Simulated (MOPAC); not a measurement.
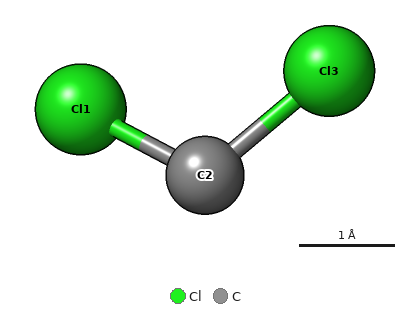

The input geometry (ball-and-stick view, seen at a tilt; atoms are numbered from 1 in the order of the input). Bond lengths as drawn: C–Cl 1.71 Å.

**CCl₂: geometry relaxation**

The run: geometry relaxation of CCl₂. Method and program: PM6-DH+, closed shell, dispersion DH+, COSMO solvent acetone (MOPAC 23.2.5).

The geometry comes from this level: PBE0-D4/def2-TZVP.

The input (job.py)
```python
from ase.calculators.mopac import MOPAC
from ase.optimize import BFGS
from ase import Atoms

atoms = Atoms(
    ['Cl', 'C', 'Cl'],
    positions=[
        [1.236700, -0.329300, 0.644300],
        [-0.231600, -0.585100, -0.189800],
        [-1.005100, 0.914500, -0.454500],
    ],
)
calc = MOPAC(label="job", method="PM6-DH+", task="1SCF GRADIENTS EPS=20.5 AUX(PRECISION=6) THREADS=1", charge=0)
atoms.calc = calc
opt = BFGS(atoms, trajectory="opt.traj")
done = opt.run(fmax=0.05, steps=80)
print("converged:", done)
e = atoms.get_potential_energy()
print("E =", round(e, 6), "eV")
print("dipole (e A):", atoms.get_dipole_moment().round(4))
homo, lumo = calc.get_homo_lumo_levels()
print(f"HOMO {homo:.3f} eV, LUMO {lumo:.3f} eV, gap {lumo - homo:.3f} eV")
print("final positions (A):")
for atom in atoms:
    print(f"{atom.symbol:2s} {atom.x:11.6f} {atom.y:11.6f} {atom.z:11.6f}")
```

Hardware: 1 thread of Arm Neoverse V1, 24 GiB of memory available, shared host.

Command:
```bash
export ASE_MOPAC_COMMAND="mopac PREFIX.mop > /dev/null 2>&1"
python job.py
```

Output
```
Step          Energy          fmax
BFGS:    0         1.861954        0.468921
BFGS:    1         1.856571        0.331206
BFGS:    2         1.849138        0.214813
BFGS:    3         1.847909        0.188303
BFGS:    4         1.846240        0.078595
BFGS:    5         1.845889        0.028284
converged: True
E = 1.845889 eV
dipole (e A): [0.0135 0.0312 0.0112]
HOMO -10.561 eV, LUMO -0.845 eV, gap 9.716 eV
final positions (A):
Cl    1.259377   -0.355015    0.654309
C    -0.222111   -0.562725   -0.182741
Cl   -1.037266    0.917840   -0.471567
```

Trajectory as extended XYZ (Å, eV, eV/Å), 6 frames, from step=0 to step=5
```
3
Properties=species:S:1:pos:R:3:forces:R:3 step=0 energy=1.86195
Cl    1.2367   -0.3293    0.6443    0.3650  -0.2241   0.1780
C    -0.2316   -0.5851   -0.1898    0.0201   0.0365   0.0127
Cl   -1.0051    0.9145   -0.4545   -0.3852   0.1876  -0.1907
3
Properties=species:S:1:pos:R:3:forces:R:3 step=1 energy=1.85657
Cl    1.2419   -0.3325    0.6468    0.2405  -0.1904   0.1132
C    -0.2313   -0.5846   -0.1896    0.0425   0.0967   0.0310
Cl   -1.0106    0.9172   -0.4572   -0.2831   0.0937  -0.1442
3
Properties=species:S:1:pos:R:3:forces:R:3 step=2 energy=1.84914
Cl    1.2550   -0.3426    0.6530   -0.0311  -0.0956  -0.0257
C    -0.2292   -0.5797   -0.1881    0.0777   0.1910   0.0601
Cl   -1.0259    0.9225   -0.4650   -0.0466  -0.0955  -0.0344
3
Properties=species:S:1:pos:R:3:forces:R:3 step=3 energy=1.84791
Cl    1.2578   -0.3466    0.6542   -0.0658  -0.0619  -0.0410
C    -0.2274   -0.5756   -0.1867    0.0680   0.1677   0.0522
Cl   -1.0303    0.9223   -0.4674   -0.0022  -0.1058  -0.0111
3
Properties=species:S:1:pos:R:3:forces:R:3 step=4 energy=1.84624
Cl    1.2602   -0.3536    0.6549   -0.0621  -0.0046  -0.0327
C    -0.2235   -0.5661   -0.1838    0.0291   0.0701   0.0203
Cl   -1.0367    0.9197   -0.4711    0.0330  -0.0655   0.0124
3
Properties=species:S:1:pos:R:3:forces:R:3 step=5 energy=1.84589
Cl    1.2594   -0.3550    0.6543   -0.0250   0.0071  -0.0111
C    -0.2221   -0.5627   -0.1827    0.0086   0.0137   0.0035
Cl   -1.0373    0.9178   -0.4716    0.0164  -0.0207   0.0076
```

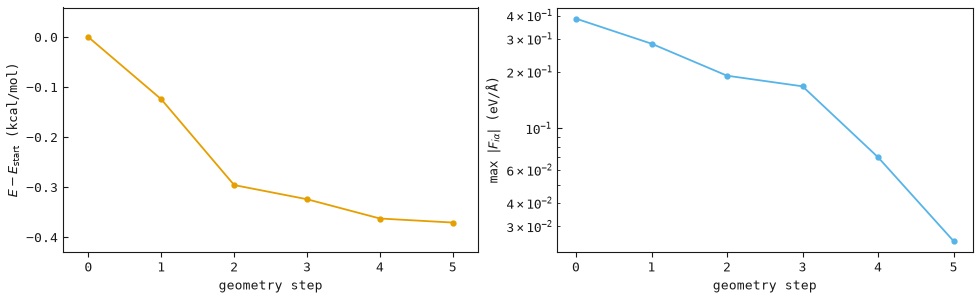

Progress of the relaxation, step by step (steps are counted from 0).

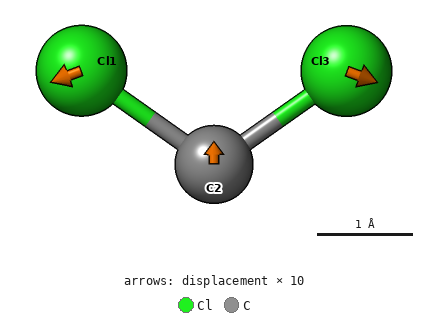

The starting structure with the displacements as orange arrows, magnified 10 times (ball-and-stick view, seen on its broad side). The two geometries are laid on each other by the best rigid fit. The energy falls by 0.37 kcal/mol in 5 geometry steps. Largest force component: 0.39 eV/Å at the start, 0.025 eV/Å at the end. The largest moves after the best rigid fit, 0.036 Å, are those of Cl1 and Cl3. By element the largest moves are Cl 0.036 Å, C 0.025 Å. Among the contacts that change: C2–Cl3 1.708 → 1.715 Å. Among the angles that change: Cl1–C2–Cl3 109.5° → 112.9°. (Atoms are counted from 1 in the order of the input.)

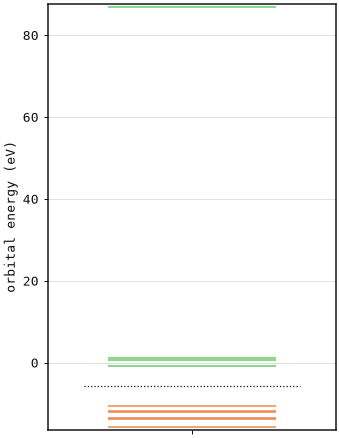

Orbital energies near the frontier; the dotted line parts filled from empty levels, and levels within 0.02 eV of each other stand side by side. Highest filled −10.56 eV, lowest empty −0.84 eV, 9.72 eV apart.

Summary

- outcome: converged
- total energy: −23.118917 hartree
- dispersion energy: −0.000052 hartree
- heat of formation: 42.57 kcal/mol
- basis functions: 22
- largest force: 0.028 eV/Å
- HOMO: −10.56 eV
- LUMO: −0.84 eV
- dipole moment: 0.17 D
- wall time: 0.8 s
- peak memory: 0.12 GiB

Notes

MOPAC's energies along a path are heats of formation.
